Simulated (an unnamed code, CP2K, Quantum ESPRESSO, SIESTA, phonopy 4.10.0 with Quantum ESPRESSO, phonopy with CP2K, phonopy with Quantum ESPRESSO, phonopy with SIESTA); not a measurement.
## Al3Os (Pm-3m): modes at Γ in several programs

Aim: the zone-centre modes of Al3Os (Pm-3m) from the forces on displaced atoms, in more than one program.

Method: DFT PBEsol, plane waves, GBRV ultrasoft pseudopotentials (first level), in Quantum ESPRESSO 7.5.

The structure was built from a prototype and need not be the compound's stable phase.

**1. Set-up**

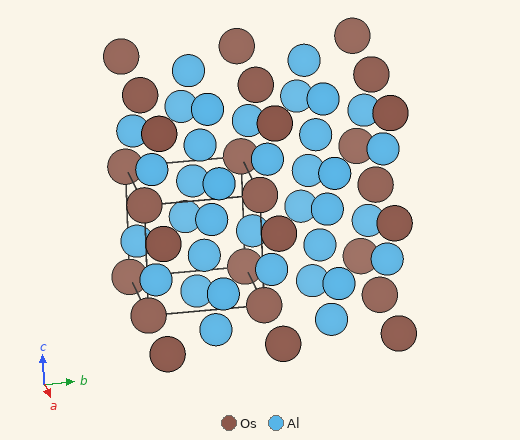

Start, viewed slightly off an axis; osmium brown, aluminium blue. 2×2×2 cells are drawn. Some periodic images of atoms are drawn too.

Coordinates:

```cif
data_structure
_symmetry_space_group_name_H-M 'P 1'
_symmetry_Int_Tables_number 1
_cell_length_a 3.9377
_cell_length_b 3.9377
_cell_length_c 3.9377
_cell_angle_alpha 90.000
_cell_angle_beta 90.000
_cell_angle_gamma 90.000
_cell_volume 61.06
loop_
_atom_site_label
_atom_site_type_symbol
_atom_site_fract_x
_atom_site_fract_y
_atom_site_fract_z
_atom_site_occupancy
Os1 Os 0.00000 0.00000 0.00000 1
Al2 Al 0.00000 0.50000 0.50000 1
Al3 Al 0.50000 0.00000 0.50000 1
Al4 Al 0.50000 0.50000 0.00000 1
```

**2. A probe with smearing**

A cheap run with smearing and empty bands tells whether the crystal has a gap, which sets the smearing width and the k meshes later on.

This step: DFT PBEsol, scalar-relativistic, plane waves, PAW; PAW set soft_1 (unnamed code).

Input file input.yaml:

```yaml
crystal:
  lattice:
    - [3.93770143, 0.0, 0.0]
    - [0.0, 3.93770143, 0.0]
    - [0.0, 0.0, 3.93770143]
  atoms:
    - { symbol: Os, position: [0.0, 0.0, 0.0] }
    - { symbol: Al, position: [0.0, 0.5, 0.5] }
    - { symbol: Al, position: [0.5, 0.0, 0.5] }
    - { symbol: Al, position: [0.5, 0.5, 0.0] }
kpoints:
  mp_grid: { grid: [4, 4, 4] }
hamiltonian:
  xc: pbesol
  pseudopotentials: { kind: paw, paw: { folder: soft_1 }, xc_functional: pbe }
scf:
  occupations: { method: gaussian, width: 0.1 }
output:
  forces: true
  stress: true
  eigenvalues: true
```

Run with:

```sh
$ dft run input.yaml --threads 4 --pin off --max-ram 9216MiB --backend cpu --events-out ev --progress --plain --runs-dir out
```

Numbers of over 12 decimals in the logs are rounded to 6 here.

What it wrote:

```text
Engine: dft, aarch64-unknown-linux-gnu
Pseudopotentials: kind: paw
Pseudopotential: Os, paw, valence charge 16, recommended cutoff 420 eV (normal), soft_1/Os.paw
Pseudopotential: Al, paw, valence charge 3, recommended cutoff 420 eV (normal), soft_1/Al.paw
Functional definition: PBEsol
  exchange = pbesol_x
  correlation = pbesol_c
Crystal: 4 atoms, lattice volume = 61.056 Å³
Basis set: ecut = 420 eV, 1213 PW (Γ), exchange–correlation on 54×54×54 points (8 copies of the dense FFT grid, shifted against one another)
Bands: 17, of which v1, the nominal top of the filled ones, is band 13 counted from 1 (12 counted from 0)
Symmetry: 48 space group operations
Space group: Pm-3m (ITA 221), of the structure as read, at distance tolerance 3.9e-5 Å
k-points: 10 of 64
Non-local potential: Os, projectors of the file, l = 0: 3, l = 1: 2, l = 2: 2, l = 3: 1
Non-local potential: Al, projectors of the file, l = 0: 2, l = 1: 2, l = 2: 1
[...]
E_closure    = -0.000000  (closes the sum)
  Σ components = -12826.605901   (vs F -12826.605901, Δ=0.00e0)
--- Forces (eV/Å), atoms counted from 1 ---
  atom   1  Os    -0.00000000     0.00000000    -0.00000000
  atom   2  Al     0.00000000    -0.00000000    -0.00000000
  atom   3  Al    -0.00000000    -0.00000000     0.00000000
  atom   4  Al    -0.00000000    -0.00000000     0.00000000
  max |Σ_I F_I| component: 6.90e-31 eV/Å
--- Stress (GPa, compression-positive) ---
      -10.787180       0.000000       0.000000
        0.000000     -10.787180      -0.000000
        0.000000      -0.000000     -10.787180
  P = ⅓ Tr σ = -10.7872 GPa (-107.872 kbar)
--- Band table (eV; the first three rows and the last of 10) ---
  k-point 0: bands = [... 9 lower, 10.0343, 10.3920, 10.3920, 10.3920, 11.9724, 16.3532, 16.3532, 17.9634]
  k-point 1: bands = [... 9 lower, 9.9779, 10.4877, 11.7133, 11.7133, 13.6595, 14.7615, 16.7906, 16.7906]
  k-point 2: bands = [... 9 lower, 10.5887, 11.2358, 12.9335, 12.9335, 13.2309, 13.6506, 15.0157, 15.0157]
  k-point 9: bands = [... 9 lower, 8.6983, 8.6983, 10.2591, 11.5191, 11.5191, 14.2221, 14.2221, 14.2221]
[key lines of the parts left out:]
SCF converged after 7 iterations
Free energy (F): -12826.605901 eV
Fermi energy:    12.147139 eV
```

The job ended after 0.5 s (4 threads of Arm Neoverse V1, shared host; peak memory 0.3 GiB).

Worked out from the results:

| Item | Value |
| --- | --- |
| pressure | -10.79 GPa |
| volume per atom | 15.26 Å³ |
| gap on the k-mesh | 0 eV |

No gap opens on this mesh, so smearing is kept; the start stands at -11 GPa.

**3. The level's own cell, Quantum ESPRESSO PBEsol**

A level has its own equilibrium cell, which is sought here; levels that aren't relaxed below take the first one's cell. Plane waves with GBRV ultrasoft potentials: the basis doesn't move with the atoms and converges with the cutoff.

This step: DFT PBEsol, plane waves, GBRV ultrasoft pseudopotentials (Quantum ESPRESSO 7.5).

Input file relax.py:

```python
import os
import numpy as np
from ase.io import read, write
from ase.calculators.espresso import Espresso, EspressoProfile
from ase.constraints import FixSymmetry
from ase.optimize import BFGS
from ase.filters import FrechetCellFilter

def calculator(label):
    return Espresso(profile=EspressoProfile(command='mpirun -n 4 pw.x -nk 4', pseudo_dir=os.path.abspath('pseudo')), directory=label,
                    pseudopotentials={'Os': 'Os.upf', 'Al': 'Al.upf'}, kpts=(10, 10, 10),
                    input_data=dict(ecutwfc=54.0, ecutrho=324.0, occupations='smearing', smearing='fd', degauss=0.00735, conv_thr=1e-10,
                                    mixing_beta=0.7, electron_maxstep=200, tprnfor=True, tstress=True, disk_io='none'))

atoms = read('POSCAR')
atoms.set_constraint(FixSymmetry(atoms, symprec=1e-3))
atoms.calc = calculator('relax')
opt = BFGS(FrechetCellFilter(atoms), trajectory='relax.traj')
if not opt.run(fmax=0.002, steps=80):
    raise RuntimeError('relaxation not converged')
print('cell', atoms.cell.cellpar().round(4), 'volume per atom', round(atoms.get_volume() / len(atoms), 4))
```

Input file POSCAR:

```
Os Al
 1.0000000000000000
     3.9377014300000002    0.0000000000000000    0.0000000000000000
     0.0000000000000000    3.9377014300000002    0.0000000000000000
     0.0000000000000000    0.0000000000000000    3.9377014300000002
 Os  Al 
   1   3
Direct
  0.0000000000000000  0.0000000000000000  0.0000000000000000
  0.0000000000000000  0.5000000000000000  0.5000000000000000
  0.5000000000000000  0.0000000000000000  0.5000000000000000
  0.5000000000000000  0.5000000000000000  0.0000000000000000
```

Run with:

```sh
$ python relax.py
```

What it wrote:

```text
[clock times left out]
Step          Energy          fmax
BFGS:    0    -2974.340333        1.001284
BFGS:    1    -2974.380194        0.865563
BFGS:    2    -2974.489010        0.085627
BFGS:    3    -2974.490129        0.006241
BFGS:    4    -2974.490119        0.000039
cell [ 3.8425  3.8425  3.8425 90.     90.     90.    ] volume per atom 14.1837
```

Step by step:

| step | energy less that of the first step (eV) | volume (Å³) |
| --- | --- | --- |
| 1 | 0.0000 | 61.06 |
| 2 | -0.0399 | 60.40 |
| 3 | -0.1487 | 56.41 |
| 4 | -0.1498 | 56.76 |
| 5 | -0.1498 | 56.73 |

| conventional cell, symmetrised | before | after | change |
| --- | --- | --- | --- |
| a (Å) | 3.938 | 3.843 | -2.4 % |
| b (Å) | 3.938 | 3.843 | -2.4 % |
| c (Å) | 3.938 | 3.843 | -2.4 % |
| volume (Å³/atom) | 15.26 | 14.18 | -7.1 % |

Final coordinates:

```
CELL_PARAMETERS angstrom
3.84252 0.00000 0.00000
0.00000 3.84252 0.00000
0.00000 0.00000 3.84252
ATOMIC_POSITIONS crystal
Os 0.00000 0.00000 0.00000
Al 0.00000 0.50000 0.50000
Al 0.50000 0.00000 0.50000
Al 0.50000 0.50000 0.00000
```

Numbers from this step:

```yaml
volume_per_atom: 14.18 Å³
```

The cutoff is raised for this step, since the stress converges more slowly than the forces and a low one would shrink the cell.

**4. Forces on displaced atoms, Quantum ESPRESSO PBEsol (own cell)**

At the zone centre all cells move alike, so single atoms of the unit cell are moved, by 0.01 Å along the few directions that symmetry leaves unlike.

Input file forces.py:

```python
import os
import numpy as np
from ase.io import read, write
from ase.calculators.espresso import Espresso, EspressoProfile
from glob import glob

def calculator(label):
    return Espresso(profile=EspressoProfile(command='mpirun -n 4 pw.x -nk 4', pseudo_dir=os.path.abspath('pseudo')), directory=label,
                    pseudopotentials={'Os': 'Os.upf', 'Al': 'Al.upf'}, kpts=(10, 10, 10),
                    input_data=dict(ecutwfc=40.0, ecutrho=240.0, occupations='smearing', smearing='fd', degauss=0.00735, conv_thr=1e-10,
                                    mixing_beta=0.7, electron_maxstep=200, tprnfor=True, tstress=False, disk_io='none'))

forces = []
for name in sorted(glob('POSCAR-*')):
    atoms = read(name, format='vasp')
    atoms.calc = calculator(name.replace('POSCAR', 'disp'))
    forces.append(atoms.get_forces())
    print(name, 'energy', round(atoms.get_potential_energy(), 6), 'eV  largest force', round(float(abs(forces[-1]).max()), 5), 'eV/A', flush=True)
np.save('forces.npy', np.array(forces))
```

Input file POSCAR:

```
Os Al
 1.0000000000000000
     3.8425206999999997    0.0000000000000000    0.0000000000000000
     0.0000000000000000    3.8425206999999997    0.0000000000000000
     0.0000000000000000    0.0000000000000000    3.8425206999999997
 Os  Al 
   1   3
Direct
  0.0000000000000000  0.0000000000000000  0.0000000000000000
  0.0000000000000000  0.5000000000000000  0.5000000000000000
  0.5000000000000000  0.0000000000000000  0.5000000000000000
  0.5000000000000000  0.5000000000000000  0.0000000000000000
```

Input file displace.py:

```python
import phonopy
from phonopy.interface.calculator import read_crystal_structure, write_supercells_with_displacements

cell, info = read_crystal_structure('POSCAR', interface_mode='vasp')
ph = phonopy.Phonopy(cell, supercell_matrix=[1, 1, 1], primitive_matrix='P')
ph.generate_displacements(distance=0.01)
write_supercells_with_displacements('vasp', ph.supercell, ph.supercells_with_displacements)
ph.save('phonopy_disp.yaml')
print(len(ph.supercells_with_displacements), 'displaced supercells of', len(ph.supercell), 'atoms')
```

Run with:

```sh
$ python displace.py
$ python forces.py
```

What it wrote:

```text
POSCAR-001 energy -2974.481584 eV  largest force 0.04847 eV/A
POSCAR-002 energy -2974.481444 eV  largest force 0.06446 eV/A
```

The largest force components lie between 0.048 and 0.064 eV/Å. The forces are taken at 40 Ry, well under the cutoff of the relaxation, so they carry a larger basis error.

**5. Force constants by phonopy, Quantum ESPRESSO PBEsol (own cell)**

Forces over shifts give the constants, symmetry fills in the rest, and the drift of the forces is removed so that the acoustic modes vanish at Γ.

Input file phonons.py:

```python
import numpy as np
import phonopy

ph = phonopy.load('phonopy_disp.yaml', produce_fc=False, is_nac=False)
f = np.load('forces.npy')
ph.forces = f - f.mean(axis=1, keepdims=True)
ph.produce_force_constants()
ph.symmetrize_force_constants()
ph.run_qpoints([[0, 0, 0]])
print('THz', np.round(ph.qpoints.frequencies[0], 3))
ph.set_irreps([0, 0, 0], degeneracy_tolerance=0.05)
ph.show_irreps()
```

Run with:

```sh
$ python phonons.py
```

What it wrote:

```text
THz [ 0.     0.     0.     4.512  4.512  4.512  7.433  7.433  7.433 11.206
 11.206 11.206]

-------------------------------
  Irreducible representations
-------------------------------
q-point: [0. 0. 0.]
Point group: m-3m
Point group at q-point: m-3m

Original rotation matrices:

     1         2         3         4         5         6
 --------  --------  --------  --------  --------  --------
  1  0  0  -1  0  0   0 -1  0   0  1  0  -1  0  0   1  0  0
  0  1  0   0 -1  0   1  0  0  -1  0  0   0 -1  0   0  1  0
  0  0  1   0  0 -1   0  0  1   0  0 -1   0  0  1   0  0 -1

     7         8         9        10        11        12
 --------  --------  --------  --------  --------  --------
  0  1  0   0 -1  0   1  0  0  -1  0  0   0 -1  0   0  1  0
 -1  0  0   1  0  0   0 -1  0   0  1  0  -1  0  0   1  0  0
  0  0  1   0  0 -1   0  0 -1   0  0  1   0  0 -1   0  0  1

    13        14        15        16        17        18
 --------  --------  --------  --------  --------  --------
 -1  0  0   1  0  0   0  1  0   0 -1  0   0  0  1   0  0 -1
  0  1  0   0 -1  0   1  0  0  -1  0  0   1  0  0  -1  0  0
  0  0 -1   0  0  1   0  0 -1   0  0  1   0  1  0   0 -1  0

    19        20        21        22        23        24
 --------  --------  --------  --------  --------  --------
  0  0  1   0  0 -1   0  0  1   0  0 -1   0  0  1   0  0 -1
  0 -1  0   0  1  0  -1  0  0   1  0  0   0  1  0   0 -1  0
  1  0  0  -1  0  0   0 -1  0   0  1  0  -1  0  0   1  0  0

    25        26        27        28        29        30
 --------  --------  --------  --------  --------  --------
  0  0 -1   0  0  1   0  0 -1   0  0  1   0  0 -1   0  0  1
  1  0  0  -1  0  0   0 -1  0   0  1  0  -1  0  0   1  0  0
  0 -1  0   0  1  0  -1  0  0   1  0  0   0  1  0   0 -1  0

    31        32        33        34        35        36
 --------  --------  --------  --------  --------  --------
  0  0 -1   0  0  1   0  1  0   0 -1  0   1  0  0  -1  0  0
[...]
37        38        39        40        41        42
 --------  --------  --------  --------  --------  --------
[...]
43        44        45        46        47        48
 --------  --------  --------  --------  --------  --------
[...]
Transformation matrix:

 1.000  0.000  0.000
 0.000  1.000  0.000
 0.000  0.000  1.000

Rotation matrices after transformation matrix:

     E         i        C4        S4       C4^2       sgh
 --------  --------  --------  --------  --------  --------
[...]
C4        S4       C4^2       sgh       C2        sgd
 --------  --------  --------  --------  --------  --------
[...]
C4^2       sgh       C2        sgd       C3        S6
 --------  --------  --------  --------  --------  --------
[...]
C2        sgd       C3        S6        C4        S4
 --------  --------  --------  --------  --------  --------
[...]
C3        S6        C2        sgd       C3        S6
 --------  --------  --------  --------  --------  --------
[...]
C4        S4        C3        S6        C4        S4
 --------  --------  --------  --------  --------  --------
[...]
0  1  0   0 -1  0   0  0  1   0  0 -1   0  0  1   0  0 -1
  1  0  0  -1  0  0   1  0  0  -1  0  0   0 -1  0   0  1  0

    C3        S6        C2        sgd       C3        S6
 --------  --------  --------  --------  --------  --------
  0 -1  0   0  1  0  -1  0  0   1  0  0   0 -1  0   0  1  0
  0  0  1   0  0 -1   0  0  1   0  0 -1   0  0 -1   0  0  1
 -1  0  0   1  0  0   0  1  0   0 -1  0   1  0  0  -1  0  0

    C2        sgd       C3        S6        C4        S4
 --------  --------  --------  --------  --------  --------
 -1  0  0   1  0  0   0  1  0   0 -1  0   1  0  0  -1  0  0
  0  0 -1   0  0  1   0  0 -1   0  0  1   0  0 -1   0  0  1
  0 -1  0   0  1  0  -1  0  0   1  0  0   0  1  0   0 -1  0

Character table:

  1 (  -0.000): T1u
    ( 3,   0.0) ( 3, 180.0) ( 1,   0.0) ( 1, 180.0) ( 1, 180.0) ( 1,   0.0)
    ( 1,   0.0) ( 1, 180.0) ( 1, 180.0) ( 1,   0.0) ( 1, 180.0) ( 1,   0.0)
    ( 1, 180.0) ( 1,   0.0) ( 1, 180.0) ( 1,   0.0) ( 0,   0.0) ( 0,   0.0)
    ( 1, 180.0) ( 1,   0.0) ( 0,   0.0) ( 0,   0.0) ( 1,   0.0) ( 1, 180.0)
    ( 0,   0.0) ( 0,   0.0) ( 1, 180.0) ( 1,   0.0) ( 0,   0.0) ( 0,   0.0)
    ( 1,   0.0) ( 1, 180.0) ( 0,   0.0) ( 0,   0.0) ( 1,   0.0) ( 1, 180.0)
    ( 0,   0.0) ( 0,   0.0) ( 1, 180.0) ( 1,   0.0) ( 0,   0.0) ( 0,   0.0)
    ( 1, 180.0) ( 1,   0.0) ( 0,   0.0) ( 0,   0.0) ( 1,   0.0) ( 1, 180.0)

  4 (   4.512): T1u
    ( 3,   0.0) ( 3, 180.0) ( 1,   0.0) ( 1, 180.0) ( 1, 180.0) ( 1,   0.0)
    ( 1,   0.0) ( 1, 180.0) ( 1, 180.0) ( 1,   0.0) ( 1, 180.0) ( 1,   0.0)
    ( 1, 180.0) ( 1,   0.0) ( 1, 180.0) ( 1,   0.0) ( 0,   0.0) ( 0,   0.0)
    ( 1, 180.0) ( 1,   0.0) ( 0,   0.0) ( 0,   0.0) ( 1,   0.0) ( 1, 180.0)
    ( 0,   0.0) ( 0,   0.0) ( 1, 180.0) ( 1,   0.0) ( 0,   0.0) ( 0,   0.0)
    ( 1,   0.0) ( 1, 180.0) ( 0,   0.0) ( 0,   0.0) ( 1,   0.0) ( 1, 180.0)
    ( 0,   0.0) ( 0,   0.0) ( 1, 180.0) ( 1,   0.0) ( 0,   0.0) ( 0,   0.0)
    ( 1, 180.0) ( 1,   0.0) ( 0,   0.0) ( 0,   0.0) ( 1,   0.0) ( 1, 180.0)

  7 (   7.433): T2u
[...]
10 (  11.206): T1u
    ( 3,   0.0) ( 3, 180.0) ( 1,   0.0) ( 1, 180.0) ( 1, 180.0) ( 1,   0.0)
    ( 1,   0.0) ( 1, 180.0) ( 1, 180.0) ( 1,   0.0) ( 1, 180.0) ( 1,   0.0)
    ( 1, 180.0) ( 1,   0.0) ( 1, 180.0) ( 1,   0.0) ( 0,   0.0) ( 0,   0.0)
    ( 1, 180.0) ( 1,   0.0) ( 0,   0.0) ( 0,   0.0) ( 1,   0.0) ( 1, 180.0)
    ( 0,   0.0) ( 0,   0.0) ( 1, 180.0) ( 1,   0.0) ( 0,   0.0) ( 0,   0.0)
    ( 1,   0.0) ( 1, 180.0) ( 0,   0.0) ( 0,   0.0) ( 1,   0.0) ( 1, 180.0)
    ( 0,   0.0) ( 0,   0.0) ( 1, 180.0) ( 1,   0.0) ( 0,   0.0) ( 0,   0.0)
    ( 1, 180.0) ( 1,   0.0) ( 0,   0.0) ( 0,   0.0) ( 1,   0.0) ( 1, 180.0)
```

Numbers from this step:

| Property | Result |
| --- | --- |
| highest optical zone-centre mode (no LO-TO term) | 373.8 cm⁻¹ |
| lowest optical zone-centre mode | 150.5 cm⁻¹ |

No LO-TO term; unit eigenvectors of the mass-weighted matrix. The modes at Γ (shares of kinetic energy by element, %):

| mode | frequency (cm⁻¹) | symmetry | Os % | Al % |
| --- | --- | --- | --- | --- |
| 1 | 0.0 | T1u | 70 | 30 |
| 2 | 0.0 | T1u | 70 | 30 |
| 3 | 0.0 | T1u | 70 | 30 |
| 4 | 150.5 | T1u | 30 | 70 |
| 5 | 150.5 | T1u | 30 | 70 |
| 6 | 150.5 | T1u | 30 | 70 |
| 7 | 247.9 | T2u | 0 | 100 |
| 8 | 247.9 | T2u | 0 | 100 |
| 9 | 247.9 | T2u | 0 | 100 |
| 10 | 373.8 | T1u | 0 | 100 |
| 11 | 373.8 | T1u | 0 | 100 |
| 12 | 373.8 | T1u | 0 | 100 |

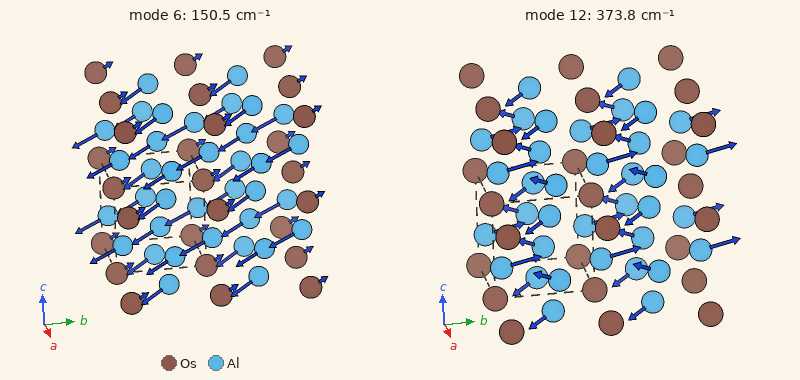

Displacement patterns of modes 6 and 12 at Γ; arrows are exaggerated. 2×2×2 cells are drawn. Some periodic images of atoms are drawn too.

The lowest optical mode at Γ lies at 150 cm⁻¹.

**6. Displaced cells, CP2K PBEsol DZVP-MOLOPT-SR-GTH**

Gaussian orbitals (DZVP-MOLOPT-SR-GTH) carry the states and a plane-wave grid the density; both limit the forces.

This step: DFT PBEsol, Gaussian and plane waves, DZVP-MOLOPT-SR-GTH basis, GTH pseudopotentials (CP2K 2026.2).

Input file forces.py:

```python
import os
import numpy as np
from ase.io import read, write
from ase.units import Rydberg
from ase.calculators.cp2k import CP2K
from glob import glob

INP = '''&FORCE_EVAL
 &DFT
  &XC
   &XC_FUNCTIONAL 
    &PBE
     PARAMETRIZATION PBESOL
    &END
   &END
  &END
  &MGRID
   REL_CUTOFF 60
  &END
  &QS
   EPS_DEFAULT 1E-12
  &END
  &KPOINTS
   SCHEME MONKHORST-PACK 12 12 12
   GAMMA_CENTERED T
  &END
  &SCF
   EPS_SCF 2E-8
   SCF_GUESS ATOMIC
   ADDED_MOS 8
   &DIAGONALIZATION
   &END
   &MIXING
    METHOD BROYDEN_MIXING
    ALPHA 0.2
    NBUFFER 10
   &END
   &SMEAR
    METHOD FERMI_DIRAC
    ELECTRONIC_TEMPERATURE 1160
   &END
  &END
 &END
&END'''

def calculator(label):
    return CP2K(command='mpirun -n 4 cp2k.psmp -s', label=label, xc=None, basis_set='DZVP-MOLOPT-SR-GTH', basis_set_file='BASIS_MOLOPT',
                potential_file='GTH_POTENTIALS', pseudo_potential='GTH-PBE', cutoff=800 * Rydberg, max_scf=200,
                stress_tensor=False, print_level='MEDIUM', inp=INP)

forces = []
for name in sorted(glob('POSCAR-*')):
    atoms = read(name, format='vasp')
    atoms.calc = calculator(name.replace('POSCAR', 'disp'))
    forces.append(atoms.get_forces())
    print(name, 'energy', round(atoms.get_potential_energy(), 6), 'eV  largest force', round(float(abs(forces[-1]).max()), 5), 'eV/A', flush=True)
    atoms.calc.close()
np.save('forces.npy', np.array(forces))
```

POSCAR is that of step 4.

displace.py is that of step 4.

Run with:

```sh
$ python displace.py
$ python forces.py
```

What it wrote:

```text
POSCAR-001 energy -2665.630703 eV  largest force 0.04894 eV/A
POSCAR-002 energy -2665.630566 eV  largest force 0.06474 eV/A
```

Numbers from this step:

```
net force left over, by displaced cell : 1.30e-4, 1.00e-5 eV/Å
```

The largest force components lie between 0.049 and 0.065 eV/Å.

(Part 1 of 2 ends here.)

[Host names and launcher messages were left out of these logs when they were recorded.]

[Logs are printed without paths, hosts, clocks, repeated set-up lines and the standing remarks that a program may print on its own settings, such as how far it seeks lower states.]

[Hosts, paths, dates, database ids (printed as entryN), source tags and the programs' standing remarks are cut or masked in the printed files.]
